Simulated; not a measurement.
## Run report: Si₂NH₉O, geometry relaxation (part 2 of 2)

Continued. System: Si₂NH₉O. Method: RHF/6-31G*. The input holds or restrains some coordinates. It belongs to a series of runs on one base structure; here: pulled along the bonds that form and break, towards end A.

Geometry of the input (Å):
```
Si 0.0000  0.0000  0.0000
N  0.0000  0.0000  2.1700
H  -0.8770  -0.2713  2.7000
H  0.8770  0.2713  2.7000
H  1.3768  0.0000  -0.4862
H  -0.6877  1.1914  -0.4862
H  -0.6877  -1.1914  -0.4862
O  1.0334  -1.5693  0.6243
Si 0.4633  -3.1494  0.6523
H  1.1755  -3.9422  -0.3456
H  0.6835  -3.7235  1.9765
H  -0.9651  -3.1575  0.3504
H  0.6708  -1.0187  1.7475
```

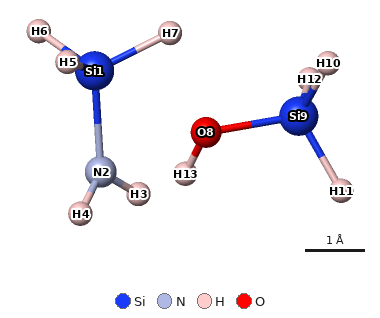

**Figure 1.** The geometry at step 6 of the log (ball-and-stick view, seen at a tilt; atoms are numbered from 1 in the order of the input).

What the program printed, continued
```
relax step  11: F+E_penalty+E_count = -19385.82514448 eV  Δ(F+E_penalty+E_count) = -5.789e-3 eV  max|allowed force component| = 1.121e0 eV/Å  E_restraint = 0.03841307 eV  max|allowed force component, restraints' pulls added| = 1.014e-1 eV/Å  Δτ_max = 0.0946 Å  (31 SCF iters, accepted)
  distance Si 0 - O 7 = 2.8939 Å
  distance H 12 - N 1 = 2.2537 Å
  distance Si 0 - N 1 = 1.7899 Å
  distance H 12 - O 7 = 0.9723 Å
950 factors; integrals over basis functions are off by at most 7.4e-4 eV
mean field evaluation 96: about -19385.8251 eV, gradient 1.3e-5 eV
mean field -19385.82514448 eV, -712.4159338753 hartree, gradient 1.5e-5 eV, S^2 0.000000; 1 other end points of the search recorded, 0 dependent functions left out
the calculation of the forces begins
reference -19385.82514448 eV, -712.4159338753 hartree; 26, 26 occupied and 60, 60 virtual orbitals, 950 factors
Total energy: -19385.82514448 eV, -712.4159338753 hartree
Atom 0 at    -0.067500     0.439531     0.164726 Å, force    -0.229602     0.338263     0.768649 eV/Å
Atom 1 at    -0.074544     0.332256     1.951346 Å, force     0.131082    -0.127533    -0.826878 eV/Å
Atom 2 at    -0.977425     0.341860     2.384707 Å, force    -0.014152    -0.014999    -0.033975 eV/Å
Atom 3 at     0.509083     0.992145     2.427422 Å, force     0.020152     0.015625    -0.019058 eV/Å
Atom 4 at     1.316963     0.393321    -0.316701 Å, force    -0.005207    -0.007059     0.016032 eV/Å
Atom 5 at    -0.646081     1.729105    -0.289937 Å, force     0.014981     0.009883    -0.015966 eV/Å
Atom 6 at    -0.930121    -0.618528    -0.373620 Å, force     0.000471     0.008338    -0.016561 eV/Å
Atom 7 at     1.059559    -2.146605     0.810063 Å, force     0.038386     0.188689     1.120514 eV/Å
Atom 8 at     0.596808    -3.721592     0.707401 Å, force    -0.047039    -0.007834    -0.011284 eV/Å
Atom 9 at     1.268233    -4.313023    -0.459825 Å, force     0.007447     0.004197     0.002606 eV/Å
Atom 10 at     0.970875    -4.465826     1.928869 Å, force     0.013567    -0.004146    -0.008178 eV/Å
Atom 11 at    -0.865655    -3.847691     0.536276 Å, force     0.005271    -0.019481     0.008508 eV/Å
Atom 12 at     0.902605    -1.675553     1.646071 Å, force     0.064642    -0.383944    -0.984409 eV/Å
Dipole moment:    -0.170757     0.199718     0.385525 e Å
```

Trajectory as extended XYZ (Å, eV, eV/Å), 11 frames, from step=1 to step=11
```
13
Properties=species:S:1:pos:R:3:forces:R:3 step=1 energy=-19382.05093
Si    0.0000    0.0000    0.0000    1.5819  -1.3895   0.7173
N     0.0000    0.0000    2.1700    1.5148  -2.0319  -1.1769
H    -0.8770   -0.2713    2.7000    2.3878   1.0450  -0.6843
H     0.8770    0.2713    2.7000   -2.7217   0.5479  -0.4545
H     1.3768    0.0000   -0.4862   -0.0402   1.9675  -0.7029
H    -0.6877    1.1914   -0.4862   -0.4952   0.5767   0.6445
H    -0.6877   -1.1914   -0.4862   -1.5977   1.0136  -0.5530
O     1.0334   -1.5693    0.6243   -0.0847  -2.9226   2.8193
Si    0.4633   -3.1494    0.6523    1.0781   1.3460  -0.3259
H     1.1755   -3.9422   -0.3456    0.0748  -0.2810  -0.1748
H     0.6835   -3.7235    1.9765   -0.0112  -0.2295   0.3671
H    -0.9651   -3.1575    0.3504   -0.3640  -0.2280   0.0448
H     0.6708   -1.0187    1.7475   -1.3226   0.5857  -0.5208
13
Properties=species:S:1:pos:R:3:forces:R:3 step=2 energy=-19382.71960
Si   -0.0515    0.0921    0.0435    1.8231  -2.0238   1.6917
N    -0.0605    0.1173    2.1222    1.0227  -0.9744  -0.9742
H    -0.8586   -0.2550    2.6912    1.6335   1.0670  -1.0728
H     0.8345    0.2828    2.6861   -2.6181   0.1563  -1.3140
H     1.3586    0.0303   -0.4878   -0.9100   1.3292   0.1952
H    -0.7061    1.2191   -0.4823   -0.9954   1.4726  -0.0180
H    -0.7040   -1.1596   -0.4863   -0.6168   1.4244   0.2547
O     1.1387   -1.6989    0.7245   -0.7439   0.6397   4.0715
Si    0.4638   -3.1806    0.6544    0.6217  -0.3391   0.2026
H     1.1776   -3.9497   -0.3497    0.0615  -0.3726  -0.3379
H     0.6821   -3.7316    1.9828   -0.1897  -0.6167   0.4133
H    -0.9688   -3.1589    0.3511   -0.2191  -0.1218   0.0218
H     0.7570   -1.1680    1.6671    1.1307  -1.6408  -3.1339
13
Properties=species:S:1:pos:R:3:forces:R:3 step=3 energy=-19383.35263
Si   -0.1093    0.1849    0.0902    2.7850  -3.7732   2.1754
N    -0.1213    0.2327    2.0811    1.3147  -0.7384  -0.1327
H    -0.8467   -0.2430    2.6747    1.2704   1.0620  -1.5327
H     0.8040    0.2806    2.6618   -2.8520   0.1606  -2.0870
H     1.3385    0.0406   -0.4763   -1.5182   1.2174   0.7150
H    -0.7240    1.2473   -0.4902   -1.5990   2.5162  -0.7140
H    -0.7024   -1.1386   -0.4754   -0.2846   1.8576   0.6540
O     1.2121   -1.7912    0.8086    0.2783   1.2733   1.7089
Si    0.4662   -3.2000    0.6597    0.0063  -1.5961   0.1813
H     1.1779   -3.9539   -0.3545    0.0556  -0.3564  -0.3634
H     0.6783   -3.7422    1.9882   -0.3304  -0.8884   0.4855
H    -0.9698   -3.1593    0.3512   -0.0657  -0.0361   0.0360
H     0.8594   -1.3185    1.5979    0.9395  -0.6987  -1.1264
13
Properties=species:S:1:pos:R:3:forces:R:3 step=4 energy=-19384.28856
Si   -0.1456    0.2549    0.1608    2.0949  -2.8218   0.7753
N    -0.1628    0.3391    2.0275    0.4792  -1.0489  -0.4574
H    -0.8155   -0.2048    2.6027    0.1307   0.7097  -1.1533
H     0.7130    0.2893    2.5679   -0.7589   0.5745  -1.1682
H     1.2785    0.0877   -0.4326   -1.2080   1.0189   0.8817
H    -0.7701    1.3171   -0.4999   -1.0051   1.5392  -0.2750
H    -0.7121   -1.0626   -0.4362   -0.2428   1.5130   0.8314
O     1.3419   -1.9232    0.8695    0.4315   0.7488  -0.2304
Si    0.4737   -3.2688    0.6687    0.1148  -1.0547   0.1770
H     1.1770   -3.9817   -0.3745    0.0009  -0.5583  -0.3589
H     0.6569   -3.7986    2.0082   -0.4715  -1.0708   0.4073
H    -0.9648   -3.1598    0.3534    0.1250   0.0135   0.0650
H     0.9927   -1.4491    1.6012    0.3093   0.4369   0.5056
13
Properties=species:S:1:pos:R:3:forces:R:3 step=5 energy=-19385.28271
Si   -0.1299    0.2732    0.1325    0.0253  -0.2849   0.9293
N    -0.1680    0.3355    1.9283    0.3257  -0.5978  -0.3755
H    -0.8462   -0.1543    2.4900   -0.1018   0.3130  -0.5770
H     0.6796    0.3737    2.4696   -0.1290   0.4018  -0.4361
H     1.2615    0.2601   -0.3531   -0.1701   0.3199   0.1415
H    -0.8318    1.4083   -0.4529   -0.1918   0.3775  -0.0206
H    -0.8215   -0.9450   -0.3595   -0.0098   0.3633   0.1034
O     1.4437   -1.9989    0.8911   -0.9504   0.1749   0.8353
Si    0.5157   -3.3643    0.6987    0.5438   0.1055   0.2883
H     1.1634   -4.0876   -0.3934   -0.0192  -0.3458   0.0047
H     0.5937   -3.9778    2.0376   -0.1827  -0.5365  -0.1240
H    -0.9179   -3.1825    0.3725    0.2086   0.0905   0.0664
H     1.1203   -1.5009    1.6555    0.6514  -0.3814  -0.8357
13
Properties=species:S:1:pos:R:3:forces:R:3 step=6 energy=-19385.54634
Si   -0.1256    0.3396    0.1185   -0.2965   0.3470   1.1041
N    -0.1467    0.3350    1.9069    0.5506  -0.3637  -0.5911
H    -0.8545   -0.1121    2.4573   -0.0179   0.2258  -0.2643
H     0.6802    0.5018    2.4600   -0.4370   0.1735  -0.3938
H     1.2577    0.4168   -0.3531    0.0633   0.1043   0.0309
H    -0.8551    1.5115   -0.4073   -0.0087   0.0553   0.0286
H    -0.8239   -0.8445   -0.3977   -0.0560   0.0298  -0.0198
O     1.3644   -2.0279    0.8495   -0.5422   0.0818   1.4944
Si    0.5523   -3.4676    0.7373    0.1616   0.0533  -0.1661
H     1.1853   -4.2265   -0.3481    0.0381  -0.1266   0.0666
H     0.6129   -4.1714    2.0353    0.0560  -0.0997  -0.0574
H    -0.8723   -3.2801    0.4120   -0.0463  -0.0005   0.0340
H     1.0880   -1.5350    1.6462    0.5351  -0.4802  -1.2661
13
Properties=species:S:1:pos:R:3:forces:R:3 step=7 energy=-19385.68336
Si   -0.1025    0.3717    0.1309   -0.3794   0.4339   1.0756
N    -0.1318    0.3105    1.9109    0.5678  -0.3705  -0.7726
H    -0.9000   -0.0272    2.4530   -0.0169   0.1863  -0.1523
H     0.6030    0.6848    2.4836   -0.3413   0.0802  -0.2468
H     1.2890    0.4722   -0.3182    0.0289   0.0406   0.0278
H    -0.8262    1.5636   -0.3661    0.0217   0.0316  -0.0330
H    -0.8078   -0.7951   -0.4101   -0.0446   0.0169  -0.0237
O     1.3006   -2.0754    0.7922   -0.1349   0.1190   1.1655
Si    0.5515   -3.5474    0.7253    0.1072   0.1492   0.0849
H     1.1820   -4.3194   -0.3548   -0.0006  -0.0262   0.0249
H     0.6937   -4.2400    2.0252    0.0198  -0.0701  -0.0658
H    -0.8932   -3.4112    0.4587   -0.0190  -0.0349  -0.0214
H     1.1045   -1.5478    1.5864    0.1913  -0.5560  -1.0630
13
Properties=species:S:1:pos:R:3:forces:R:3 step=8 energy=-19385.79822
Si   -0.0949    0.4085    0.1585   -0.1931   0.3964   0.7721
N    -0.0919    0.2839    1.9371    0.2124  -0.2658  -0.7499
H    -0.9449    0.1542    2.4409   -0.0914   0.0455  -0.1339
H     0.5312    0.8503    2.4757   -0.0110   0.1369  -0.1401
H     1.3027    0.4752   -0.2844   -0.0167  -0.0152   0.0008
H    -0.7591    1.6400   -0.3406   -0.0003   0.0028   0.0979
H    -0.8539   -0.7170   -0.3981   -0.0197   0.0211   0.0108
O     1.2095   -2.1130    0.7465    0.0591  -0.0163   0.9494
Si    0.5657   -3.6318    0.7169    0.0273   0.0545  -0.0026
H     1.2189   -4.3772   -0.3702    0.0004   0.0145   0.0044
H     0.7919   -4.3273    2.0032    0.0157   0.0151  -0.0209
H    -0.8930   -3.6104    0.4762    0.0321   0.0096   0.0096
H     1.0808   -1.5959    1.5550   -0.0149  -0.3990  -0.7975
13
Properties=species:S:1:pos:R:3:forces:R:3 step=9 energy=-19385.78599
Si   -0.0759    0.4107    0.1734   -0.2215   0.4338   0.7288
N    -0.0548    0.2910    1.9589   -0.0307   0.9060   0.3195
H    -0.9672    0.2954    2.4106    0.5524  -0.1857  -0.4600
H     0.4786    1.0328    2.4335   -0.4245  -0.8972  -0.6835
H     1.3171    0.4456   -0.2878   -0.0580  -0.0187  -0.0542
H    -0.7272    1.6758   -0.2618    0.0568  -0.0458  -0.0162
H    -0.8862   -0.6852   -0.3718    0.0289   0.0315  -0.0124
O     1.1505   -2.1502    0.7533    0.0300   0.1235   1.0718
Si    0.5825   -3.6976    0.6950   -0.0248   0.1047   0.0746
H     1.2580   -4.4002   -0.4082   -0.0158   0.0466   0.0070
H     0.8522   -4.3997    1.9685    0.0135  -0.0132  -0.0240
H    -0.8796   -3.7239    0.4739    0.0395  -0.0363  -0.0202
H     1.0147   -1.6551    1.5794    0.0541  -0.4491  -0.9314
13
Properties=species:S:1:pos:R:3:forces:R:3 step=10 energy=-19385.81935
Si   -0.0761    0.4158    0.1725   -0.1364   0.3505   0.7782
N    -0.0480    0.3331    1.9638    0.0331  -0.2323  -1.1154
H    -0.9501    0.3084    2.3975    0.0229   0.0713   0.0759
H     0.5109    1.0399    2.3977   -0.0192   0.0359   0.1266
H     1.3038    0.3999   -0.3208    0.0108  -0.0094  -0.0143
H    -0.6895    1.6848   -0.2953    0.0005   0.0039   0.0112
H    -0.9147   -0.6690   -0.3483   -0.0197  -0.0061   0.0036
O     1.1089   -2.1427    0.8317   -0.0930   0.0901   1.1180
Si    0.5898   -3.6997    0.6992    0.0328  -0.0185  -0.0379
H     1.2813   -4.3077   -0.4473   -0.0008   0.0078  -0.0115
H     0.9004   -4.4675    1.9240   -0.0081   0.0044   0.0004
H    -0.8693   -3.7740    0.4771    0.0053  -0.0068   0.0179
H     0.9155   -1.6817    1.6650    0.1718  -0.2908  -0.9528
13
Properties=species:S:1:pos:R:3:forces:R:3 step=11 energy=-19385.82514
Si   -0.0675    0.4395    0.1647   -0.2296   0.3383   0.7686
N    -0.0745    0.3323    1.9513    0.1311  -0.1275  -0.8269
H    -0.9774    0.3419    2.3847   -0.0142  -0.0150  -0.0340
H     0.5091    0.9921    2.4274    0.0202   0.0156  -0.0191
H     1.3170    0.3933   -0.3167   -0.0052  -0.0071   0.0160
H    -0.6461    1.7291   -0.2899    0.0150   0.0099  -0.0160
H    -0.9301   -0.6185   -0.3736    0.0005   0.0083  -0.0166
O     1.0596   -2.1466    0.8101    0.0384   0.1887   1.1205
Si    0.5968   -3.7216    0.7074   -0.0470  -0.0078  -0.0113
H     1.2682   -4.3130   -0.4598    0.0074   0.0042   0.0026
H     0.9709   -4.4658    1.9289    0.0136  -0.0041  -0.0082
H    -0.8657   -3.8477    0.5363    0.0053  -0.0195   0.0085
H     0.9026   -1.6756    1.6461    0.0646  -0.3839  -0.9844
```

Results in brief

| quantity | value |
| --- | --- |
| outcome | converged under the restraints of the input |
| total energy | −19385.8251 eV |
| mean-field energy | −19385.8251 eV |
| largest force (length of the vector) at the end, held atoms and coordinates included | 1.137 eV/Å |
| hardware | 1 thread of Arm Neoverse V1, 24 GiB of memory available, shared host |
| wall time | 25 s |
| peak memory | 0.16 GiB |
